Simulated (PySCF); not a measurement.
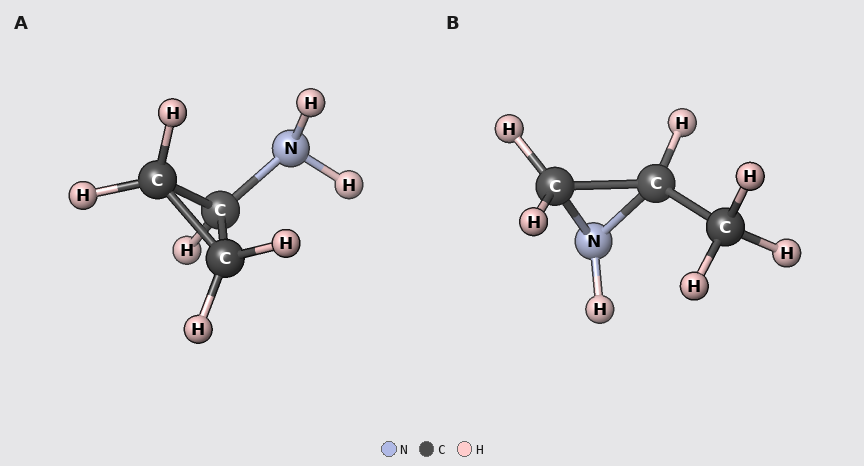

2 stationary structures of one formula. Geometries: PBE0-D3(BJ)/def2-SVP. Electronic energies: PBE0-D3(BJ)/def2-SVP (PySCF 2.14.0), without zero-point energy. No frequency run is at hand to confirm each as a minimum.

Which structure is the most stable?

Answer. A is lowest; B lies 9.9 kJ/mol above it. A is `NC1CC1`, B is `C[C@@H]1CN1`.

Timing: of two timed runs behind this (PBE0-D3(BJ)/def2-SVP geometry optimisation; inputs of 11 atoms), the shorter needed 6.8 s of wall time and the longer 14 s, on one thread (processor not recorded).
